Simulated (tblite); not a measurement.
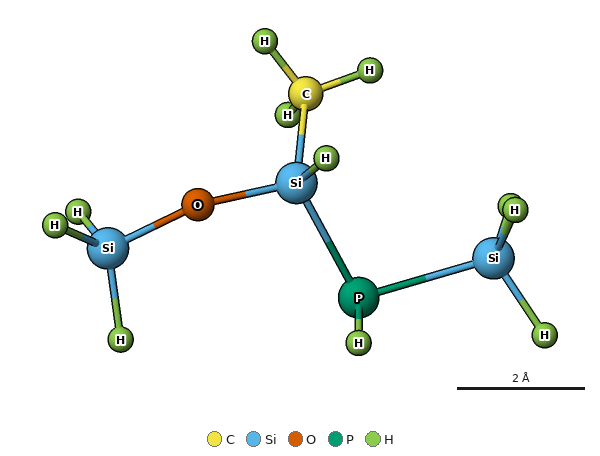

The starting structure (ball-and-stick view, seen at a tilt). Bond lengths as drawn: C–H 1.09 Å, C–Si 1.90 Å, H–P 1.38 Å, H–Si 1.46 to 1.47 Å, O–Si 1.62 Å and P–Si 2.22 to 2.24 Å.

## Molecular dynamics, with input and output: CH11OPSi3 (part 1 of 2)

CH11OPSi3, SMILES C[Si@@H](O[SiH3])P[SiH3], computed with GFN2-xTB Langevin dynamics, gas phase (tblite 0.8.0).

The input
```
{"job": {"kind": "md", "xc": "GFN2-xTB", "basis": "xTB", "temperature": 400, "steps": 2000, "every": 50}, "charge": 0, "multiplicity": 1}
C     -0.117476     1.737896    -0.918034
Si    -0.224751     0.419981     0.441981
O     -1.757985    -0.067925     0.636385
Si    -3.066867    -0.936887     0.223704
P      1.011252    -1.336256    -0.193523
Si     3.051225    -0.478680     0.031109
H     -0.864871     2.511323    -0.771815
H     -0.279115     1.298964    -1.899536
H      0.859626     2.211107    -0.923646
H      0.093053     0.959789     1.768283
H     -4.027984    -0.577788     1.262110
H     -3.486246    -0.509613    -1.110462
H     -2.710420    -2.353790     0.242511
H      0.983065    -1.957045     1.040492
H      3.213074     0.409839     1.186911
H      3.982403    -1.599382     0.160049
H      3.335021     0.280496    -1.186429
```

The first line tells a small driver script what to run in tblite; the rest is the geometry in Å.

Machine: 1 CPU thread, shared host.

Launch command:
```bash
OMP_NUM_THREADS=1 python <driver script> task.json out
```

What the program printed
```
t/fs     T/K      E/eV
    0.0   345.3   -534.27596
   25.0   297.4   -533.59918
   50.0   370.7   -533.38371
   75.0   382.9   -533.20781
  100.0   381.9   -533.53381
  125.0   354.7   -533.54483
  150.0   361.4   -533.33163
  175.0   445.7   -533.42207
  200.0   505.6   -533.48204
  225.0   492.1   -533.51527
  250.0   548.8   -533.54493
  275.0   494.8   -533.68948
  300.0   495.6   -533.56462
  325.0   529.9   -533.56717
  350.0   432.1   -533.50498
  375.0   502.4   -533.38562
  400.0   453.8   -533.20082
  425.0   393.4   -533.43866
  450.0   330.0   -533.51017
  475.0   549.6   -533.42783
  500.0   548.9   -533.31650
  525.0   641.5   -533.42729
  550.0   618.0   -532.91553
  575.0   452.3   -532.79374
  600.0   492.2   -532.84942
  625.0   473.0   -532.92191
  650.0   567.2   -533.27796
  675.0   565.0   -533.42180
  700.0   573.3   -533.51562
  725.0   408.5   -532.95500
  750.0   559.2   -533.31742
  775.0   436.7   -533.29147
  800.0   353.4   -533.02320
  825.0   355.1   -533.09796
  850.0   631.9   -533.21905
  875.0   579.8   -533.42901
  900.0   614.0   -533.30825
  925.0   524.0   -533.02700
  950.0   493.6   -533.09602
  975.0   395.0   -533.27775
 1000.0   365.7   -533.20545
```

Trajectory as extended XYZ (Å, eV, eV/Å), 28 of the 41 frames kept, from step=0 to step=40
```
17
Properties=species:S:1:pos:R:3:forces:R:3 step=0 time_fs=0.0 energy=-534.27596 temperature=345.3
C    -0.1175    1.7379   -0.9180    0.0001   0.0012  -0.0008
Si   -0.2248    0.4200    0.4420    0.0020  -0.0017   0.0022
O    -1.7580   -0.0679    0.6364    0.0009   0.0006  -0.0025
Si   -3.0669   -0.9369    0.2237    0.0015  -0.0020  -0.0017
P     1.0113   -1.3363   -0.1935   -0.0002  -0.0036   0.0017
Si    3.0512   -0.4787    0.0311   -0.0015  -0.0057  -0.0045
H    -0.8649    2.5113   -0.7718    0.0030  -0.0067   0.0013
H    -0.2791    1.2990   -1.8995    0.0021   0.0086   0.0033
H     0.8596    2.2111   -0.9236   -0.0009   0.0003  -0.0082
H     0.0931    0.9598    1.7683   -0.0042   0.0026   0.0014
H    -4.0280   -0.5778    1.2621   -0.0017  -0.0030  -0.0004
H    -3.4862   -0.5096   -1.1105   -0.0026   0.0006   0.0020
H    -2.7104   -2.3538    0.2425    0.0021   0.0050   0.0023
H     0.9831   -1.9570    1.0405   -0.0006  -0.0017   0.0012
H     3.2131    0.4098    1.1869   -0.0019   0.0021   0.0045
H     3.9824   -1.5994    0.1600    0.0003   0.0016  -0.0015
H     3.3350    0.2805   -1.1864    0.0017   0.0018  -0.0003
17
Properties=species:S:1:pos:R:3:forces:R:3 step=1 time_fs=25.0 energy=-533.59918 temperature=297.4
C    -0.1821    1.6737   -0.9237    1.4349   0.3145  -0.2258
Si   -0.1834    0.4065    0.4955   -1.4675  -0.9340  -0.2235
O    -1.8365    0.0236    0.6358    2.2006   0.4643   0.1479
Si   -3.0956   -0.8808    0.2090    0.3259  -1.0784   0.5357
P     1.0105   -1.3671   -0.2659    0.7441   0.3211   0.2713
Si    3.0874   -0.5029    0.0658    1.1758  -0.6271  -0.5610
H    -1.0808    2.2608   -0.7815    0.3017   0.4314  -0.2364
H    -0.1131    1.3385   -1.9773   -0.4503  -0.3511   0.7579
H     0.7778    2.2521   -0.8409   -1.1373   0.0585   0.1820
H     0.2026    0.7377    1.8917   -0.2245   0.1385  -0.4339
H    -3.9228   -0.6513    1.4038   -0.0891  -0.1911  -0.2688
H    -3.5571   -0.3146   -1.0241   -0.3413   0.1334  -0.4851
H    -2.6345   -2.3308    0.0169   -0.3753   0.9212   0.1511
H     1.1874   -1.9435    0.9792   -0.3664  -0.2353   0.0538
H     3.2603   -0.0688    1.4650   -0.0191  -0.0972  -0.1396
H     4.3460   -1.4299   -0.3186   -1.4099   0.5436   0.5088
H     3.4373    0.6258   -0.7950   -0.3024   0.1877  -0.0344
17
Properties=species:S:1:pos:R:3:forces:R:3 step=3 time_fs=75.0 energy=-533.20781 temperature=382.9
C     0.0791    1.5189   -1.0604    0.1438   0.9943   0.0556
Si   -0.2786    0.4115    0.4804    0.9171   0.2634   0.3293
O    -1.8528    0.1001    0.6683   -0.5158  -0.8551   0.0415
Si   -3.0719   -0.8782    0.1082    1.4428  -1.1630   0.7117
P     1.0333   -1.2641   -0.2636   -0.8219  -1.0735   0.9078
Si    3.0224   -0.5776    0.2401    1.5943  -0.9193   0.4994
H    -0.7804    1.6546   -1.6811   -0.9699  -0.0006  -0.0850
H     0.8587    1.4008   -1.8246    0.2291  -0.8919   0.7842
H     0.2950    2.5027   -0.6594   -0.0417   0.3856   0.1216
H    -0.0808    0.9266    1.9381    0.0662  -0.2089  -1.2201
H    -4.1512   -1.0454    1.0500   -0.0254   0.1772   0.3607
H    -3.3105   -0.1390   -1.0335   -0.8317   0.9335  -1.7809
H    -2.5409   -2.2392   -0.2983   -0.1797   0.6881   0.3607
H     1.0430   -2.0430    0.9432   -0.2825   0.2488  -0.7490
H     3.3204   -0.6246    1.7094   -0.0946  -0.3066  -0.4794
H     4.0971   -1.2156   -0.6265   -0.6623  -0.2242   0.5554
H     3.4263    0.7273   -0.0320    0.0322   1.9522  -0.4134
17
Properties=species:S:1:pos:R:3:forces:R:3 step=4 time_fs=100.0 energy=-533.53381 temperature=381.9
C     0.1562    1.5499   -1.0583    0.9121  -0.7709  -2.1644
Si   -0.2882    0.4644    0.4449    0.4175   0.1359  -0.4716
O    -1.8221   -0.0357    0.6437    0.0987   0.3055  -0.6161
Si   -3.0742   -0.8644   -0.0122   -0.0310  -0.4216   0.1628
P     0.9570   -1.3051   -0.1863    0.4828   0.1901   0.5397
Si    3.0789   -0.5351    0.3314   -1.3208   1.0779  -0.4329
H    -0.4639    1.3208   -1.9622    0.0279   0.2480   0.8842
H     1.1656    1.2208   -1.4436   -0.6731  -0.1085   0.6141
H     0.3157    2.6129   -1.0564   -0.6188   0.4237   0.6656
H    -0.0384    1.2469    1.6471   -0.0349  -0.0991   0.2329
H    -3.8857   -0.6935    1.2114   -0.0878  -0.3502  -0.3559
H    -3.8522   -0.3399   -1.1932    0.6135  -0.0281   0.4932
H    -2.4658   -2.1947   -0.4020   -0.4804   0.6620   0.2402
H     0.7628   -2.0679    0.9762    0.1386   0.2142  -0.2853
H     3.1845   -0.8801    1.7067    0.3922  -0.3490   0.8265
H     3.9745   -1.2177   -0.5877    0.1402   0.1016  -0.0120
H     3.1497    1.0239    0.3848    0.0233  -1.2315  -0.3211
17
Properties=species:S:1:pos:R:3:forces:R:3 step=6 time_fs=150.0 energy=-533.33163 temperature=361.4
C     0.0676    1.6240   -1.0310   -0.0111   2.0622   0.4456
Si   -0.1887    0.4606    0.4007   -0.0576  -0.8863   1.2448
O    -1.5913   -0.3637    0.4554   -0.9449   0.7043  -0.4070
Si   -3.1000   -0.7741   -0.0615    0.3945  -1.2293   1.8401
P     0.9872   -1.3247   -0.1051    0.1130  -1.9434   0.2867
Si    2.9143   -0.4619    0.4095    1.1519  -1.1667   0.3421
H    -0.2257    1.2456   -1.9749   -0.6815  -0.4369  -0.7196
H     1.1340    1.8330   -1.1746   -0.2462   0.1725   0.3546
H    -0.4748    2.6103   -0.8401    0.7672  -1.1793  -0.4201
H     0.1943    1.0546    1.7470   -0.5646  -0.1275  -0.6910
H    -3.7973   -0.7588    1.2872    0.2837  -0.0446  -0.7865
H    -3.8369   -0.0171   -0.9960   -0.2559   1.0402  -0.7113
H    -3.0317   -2.1168   -0.6910    0.1920   0.2753   0.2874
H     0.9045   -2.3234    1.0310   -0.1075   1.4565  -1.1391
H     3.0565   -0.8648    1.8550    0.3275   0.4214  -0.6385
H     3.9462   -1.0946   -0.5136   -0.4829   0.3713   0.6451
H     2.9248    0.9570    0.1745    0.1224   0.5102   0.0666
17
Properties=species:S:1:pos:R:3:forces:R:3 step=7 time_fs=175.0 energy=-533.42207 temperature=445.7
C    -0.0685    1.6685   -0.9693    0.7993   0.5531  -0.9408
Si   -0.2145    0.3719    0.3954    0.9184   0.3502  -0.1051
O    -1.6811   -0.2289    0.3880   -0.6475  -0.4039   0.3718
Si   -3.0967   -0.7416   -0.1101   -1.8842   0.7494  -0.4698
P     1.0618   -1.4550   -0.1090   -0.0337   0.9766   0.7090
Si    2.9944   -0.4019    0.4687    0.0619   0.3998  -0.2057
H    -0.4706    1.1752   -1.8348   -0.6892  -0.1911  -0.4865
H     0.9795    1.8333   -1.3503   -0.8907   0.3846   0.9645
H    -0.6487    2.6162   -0.8473    0.8462  -0.8406   0.0915
H    -0.3766    0.9808    1.7127    0.5612   0.0872   0.2487
H    -4.1297   -0.9735    0.9644    0.5977   0.3613  -0.2306
H    -3.5550    0.4878   -0.9669    0.2498  -1.2213   0.5217
H    -2.8775   -2.0755   -0.6185    0.0944  -0.1830  -0.4666
H     0.6253   -1.8783    1.1587    0.5115  -0.2433  -0.2140
H     3.4444   -0.5663    1.8257   -0.0300  -0.3292   0.6396
H     4.1712   -0.9263   -0.2954   -0.6070   0.2963  -0.0210
H     2.8125    1.1098    0.4937    0.1418  -0.7461  -0.4067
17
Properties=species:S:1:pos:R:3:forces:R:3 step=9 time_fs=225.0 energy=-533.51527 temperature=492.1
C    -0.2191    1.5395   -1.1423   -1.1326   0.9497   0.2745
Si   -0.3314    0.2565    0.2666    1.5005   1.1590   0.3934
O    -1.8660   -0.0894    0.2374    0.1191  -0.3086   0.4307
Si   -3.1786   -0.8127   -0.2411   -0.7848  -1.9235   0.2539
P     1.2579   -1.3769    0.0882   -1.0760  -0.0870   0.6839
Si    3.1491   -0.3089    0.6617    0.1189  -0.8908  -0.2741
H    -0.9669    1.4478   -1.9623    0.7517  -0.3306   0.6015
H     0.7633    1.6296   -1.5062    1.0573  -0.1537  -0.8318
H    -0.4156    2.5435   -0.7249   -0.1011  -0.4248   0.0362
H    -0.4156    0.9662    1.6098    0.4306  -0.3142  -0.5183
H    -3.6829   -1.3649    1.0507   -0.0226  -0.0286  -0.5301
H    -3.8885    0.3345   -0.6447   -0.9221   0.7428  -0.5929
H    -2.8418   -1.8522   -1.2589   -0.2429   0.4005   0.3487
H     0.8531   -1.8251    1.4114    0.5887   0.2441  -0.9378
H     3.5636   -1.0920    1.8171    0.3473  -0.1338   0.0808
H     4.2072   -0.3638   -0.4174   -0.7179   0.1686   0.5523
H     2.7184    0.9306    1.2239    0.0859   0.9310   0.0291
17
Properties=species:S:1:pos:R:3:forces:R:3 step=10 time_fs=250.0 energy=-533.54493 temperature=548.8
C    -0.1022    1.5127   -1.2610   -0.1121   1.4171  -0.5701
Si   -0.2588    0.3355    0.2417   -1.8861   0.1892  -0.8860
O    -1.9051   -0.0918    0.2079    0.3867  -0.6815  -0.1964
Si   -3.2590   -0.9257   -0.3262    1.4245   0.0478   0.5420
P     1.1731   -1.3374    0.1670    1.5081  -0.0762   0.5759
Si    3.1932   -0.2984    0.7912   -0.3127   0.5492  -0.5996
H    -1.0506    1.3572   -1.8402    1.1059   0.1890   0.2229
H     0.8007    1.3910   -1.9096   -0.9064  -0.2832   0.5069
H    -0.0785    2.6347   -1.0129   -0.1614  -1.6559   0.0031
H    -0.2489    0.9677    1.5140    0.0343   0.5228   0.8354
H    -3.8222   -1.9716    0.5699    0.2952   0.5392   0.0617
H    -4.1299    0.1512   -0.6706   -0.5063   0.4713   0.0069
H    -2.8557   -1.6541   -1.5067    0.1605  -0.1689  -0.3857
H     1.0329   -1.6217    1.5272   -0.2678  -0.1629  -0.2203
H     3.7969   -0.9916    1.9446   -0.2698   0.1189  -0.1209
H     4.2457   -0.2787   -0.2604   -0.4087  -0.2573   0.0993
H     3.0239    1.1915    1.0222   -0.0838  -0.7586   0.1248
17
Properties=species:S:1:pos:R:3:forces:R:3 step=12 time_fs=300.0 energy=-533.56462 temperature=495.6
C     0.1860    1.3353   -1.4841    0.4260  -0.8400   0.7419
Si   -0.3488    0.5185    0.1666   -0.1841  -0.1583   0.2780
O    -1.7552   -0.2985    0.1539    0.1806   0.1640   0.2735
Si   -3.0988   -0.9949   -0.4203    0.7346   1.3254  -1.8290
P     1.0584   -1.2055    0.2147    0.9490  -0.0845   0.9605
Si    3.0142   -0.3277    1.0537   -0.5329  -0.1770  -0.1908
H    -0.5901    1.6091   -2.1250   -1.4758   0.0847  -0.8759
H     0.8474    0.6601   -2.0129   -0.0347  -0.3866  -0.1123
H     0.7506    2.2160   -1.3852    0.7694   1.1767   0.6433
H    -0.5829    1.3231    1.4153    0.2531  -0.1074  -0.6296
H    -3.4153   -2.1310    0.3633   -0.3530  -0.4187   0.6805
H    -3.8137    0.2712   -0.7311   -0.4321  -0.5182   0.4040
H    -2.7123   -1.4309   -1.7908   -0.1818  -0.1788   0.2585
H     0.6887   -1.6952    1.4868    0.0172   0.1840  -0.5251
H     3.4870   -1.3764    2.0066   -0.1757   0.5502  -0.0863
H     4.0555   -0.3994   -0.0307   -0.5227   0.3682   0.4302
H     2.6561    1.0461    1.6687    0.5627  -0.9835  -0.4214
17
Properties=species:S:1:pos:R:3:forces:R:3 step=13 time_fs=325.0 energy=-533.56717 temperature=529.9
C     0.2790    1.3296   -1.5624    0.7299   0.5472   0.3275
Si   -0.3035    0.5601    0.1414   -0.3820  -0.2080  -1.2080
O    -1.6909   -0.3490    0.1024   -0.0595   1.0032  -0.5291
Si   -3.0478   -1.0046   -0.5504    0.2301  -0.5885   2.5360
P     1.0285   -1.1904    0.2563    0.5353  -0.6285   0.6631
Si    2.8850   -0.3449    1.2146   -0.0671  -0.6415   0.0051
H    -0.4323    1.8797   -2.1660   -0.5182  -0.3260   0.0749
H     0.7228    0.5371   -2.1755   -0.2111   0.1891   0.1157
H     1.0800    2.1040   -1.4346   -0.4415  -0.8385   0.3220
H    -0.3553    1.6370    1.1241   -0.2512  -0.0926   0.1493
H    -3.2550   -2.0355    0.5330    0.2149  -0.0022  -0.6109
H    -4.2676   -0.2792   -0.2721   -0.0985   0.7271  -0.3963
H    -2.8199   -1.5133   -1.8448    0.1888  -0.1590  -0.9552
H     0.3599   -1.9258    1.2771    0.4752   0.5710  -0.2964
H     3.6453   -1.3474    2.0295   -0.3820   0.3723  -0.3889
H     3.6110    0.0927    0.0304    0.2193  -0.0888  -0.1333
H     2.7643    0.8804    1.9850   -0.1825   0.1638   0.3243
17
Properties=species:S:1:pos:R:3:forces:R:3 step=15 time_fs=375.0 energy=-533.38562 temperature=502.4
C     0.2876    1.3293   -1.5924    1.2312   1.5130   1.0081
Si   -0.3323    0.4935    0.0087   -1.6501   0.7424  -0.0854
O    -1.9242   -0.0950    0.1019    0.7235   0.1408  -0.7455
Si   -2.8661   -1.1267   -0.7772    0.5207   0.3595  -0.6897
P     0.9937   -1.1839    0.3965    1.2789  -0.1987   0.2793
Si    2.8732   -0.3069    1.4569   -0.8782  -0.2172   0.8463
H    -0.2114    2.3299   -1.7136    0.3869  -1.1904  -0.2237
H     0.2676    0.7349   -2.4705   -0.3536  -0.2523  -0.6809
H     1.3978    1.5778   -1.4337   -1.4412  -0.3264  -0.1161
H    -0.4961    1.6856    0.8568   -0.0240  -0.2586   0.3121
H    -2.8740   -2.3564   -0.0025   -0.1305  -0.0457   0.0929
H    -4.2121   -0.6411   -1.2149    0.5278   0.0696   0.5715
H    -2.1451   -1.2987   -2.0783   -0.2033  -0.0757   0.4114
H     0.2716   -1.7070    1.4451    0.0953   0.0389   0.2777
H     3.6574   -1.6082    1.6112   -0.3532   1.0218   0.0844
H     3.4799    0.7372    0.6618    0.2537  -0.0799  -0.6117
H     2.6637    0.6593    2.7028    0.0161  -1.2411  -0.7306
17
Properties=species:S:1:pos:R:3:forces:R:3 step=16 time_fs=400.0 energy=-533.20082 temperature=453.8
C     0.2242    1.2404   -1.6266    0.5628  -3.1204   0.4576
Si   -0.4958    0.5402    0.0254    3.0732  -0.1659   0.0962
O    -1.9293   -0.0927   -0.0043   -1.1496  -0.3266  -0.0401
Si   -2.7887   -1.1561   -0.8881   -0.4737  -0.5586   1.8431
P     1.0649   -1.1510    0.4500    0.0931   0.1384   0.9006
Si    2.8787   -0.2762    1.5298    0.2266  -1.4363  -1.4095
H     0.0399    2.2246   -1.7588   -0.6816   2.9679  -0.4132
H    -0.1176    0.6832   -2.5133   -0.1194   0.1614   0.4119
H     1.3125    1.1021   -1.6170   -0.2074   0.0401   0.1552
H    -0.4405    1.2153    1.3032   -0.3065   0.6182   0.0385
H    -3.0375   -2.3307   -0.0190   -0.1418   0.3075  -0.0165
H    -3.9055   -0.3074   -1.0647   -0.9052   0.3417  -0.4998
H    -1.9303   -1.6727   -1.8452    0.9197  -0.4564  -1.6517
H     0.5158   -1.5637    1.6833   -0.0048   0.0925  -0.5846
H     3.9606   -1.2114    1.9568   -0.3390  -0.3952  -0.3911
H     3.5680    0.3932    0.4527    0.0781   0.6012  -0.1617
H     2.7720    0.2567    2.8167   -0.6246   1.1905   1.2652
17
Properties=species:S:1:pos:R:3:forces:R:3 step=18 time_fs=450.0 energy=-533.51017 temperature=330.0
C     0.1857    1.2979   -1.5366    0.0085   2.1279   1.2567
Si   -0.4022    0.5799    0.2190    0.3151   0.1897  -1.4049
O    -1.8089   -0.1773   -0.1445   -0.0391   0.5681   0.4718
Si   -2.7064   -1.2461   -0.9692    0.5415  -1.5760   0.5170
P     0.9632   -1.1562    0.4129    1.6522   0.6945  -0.1318
Si    2.8000   -0.2122    1.5142   -0.2472  -2.6647  -1.1892
H     0.4562    2.4503   -1.5460   -0.4448  -2.2854   0.1186
H    -0.5931    1.1595   -2.2610   -0.3842   0.0357  -0.1959
H     1.0353    0.7365   -1.8755    0.4420  -0.0338  -0.0196
H    -0.4454    1.4630    1.4193   -0.3479  -0.2382  -0.5168
H    -3.5048   -2.0980    0.0073    0.4082   0.6332  -0.4040
H    -3.5635   -0.4688   -1.8205   -0.1762   0.2322  -0.3156
H    -1.7168   -2.2189   -1.6082   -0.6744   0.6866   0.1817
H     0.3663   -1.5773    1.5325   -0.3627  -0.4437   0.9325
H     3.5814   -1.4623    1.9307   -0.4767   0.8554  -0.1593
H     3.6373    0.5791    0.6673    0.2776   0.3237  -0.5517
H     2.4485    0.5818    2.6027   -0.4917   0.8949   1.4103
17
Properties=species:S:1:pos:R:3:forces:R:3 step=19 time_fs=475.0 energy=-533.42783 temperature=549.6
C     0.1492    1.4456   -1.4676    1.8588   0.9451   0.5366
Si   -0.4049    0.5982    0.1127   -0.0298  -0.4880   0.2641
O    -1.8231   -0.1602   -0.0814    1.3141   1.1972   0.9871
Si   -2.5755   -1.2723   -0.8967   -1.7614   0.6093  -1.2603
P     1.0110   -1.1579    0.4425   -2.2315  -0.7544  -0.8037
Si    2.6718   -0.3204    1.4397    1.0457   1.7040   1.6525
H     0.4997    2.5316   -1.1420   -0.2458  -2.2672  -1.1451
H    -0.6434    1.5471   -2.1733   -0.3409   0.1390  -0.3529
H     0.9622    0.7791   -1.9276   -0.8423   1.5228   0.4657
H    -0.8577    1.5520    1.1218    0.2350  -0.0045   0.2131
H    -3.4954   -1.5531    0.1689   -0.6241  -0.4642   0.1125
H    -3.0536   -0.4077   -2.0454   -0.0305  -0.6441   0.3726
H    -1.8581   -2.3645   -1.4150    0.7298  -0.9382  -0.3317
H     0.2681   -1.5736    1.5515    0.3279  -0.0194  -0.1866
H     3.4788   -1.1450    2.3031    0.2732  -0.6067  -0.0355
H     3.4616    0.3384    0.4128    0.1585   0.0814  -0.0656
H     2.1908    0.6518    2.4793    0.1634  -0.0122  -0.4227
```

Cost: the tblite run behind this (17 atoms in its input) took 60 s on one thread (processor not recorded).
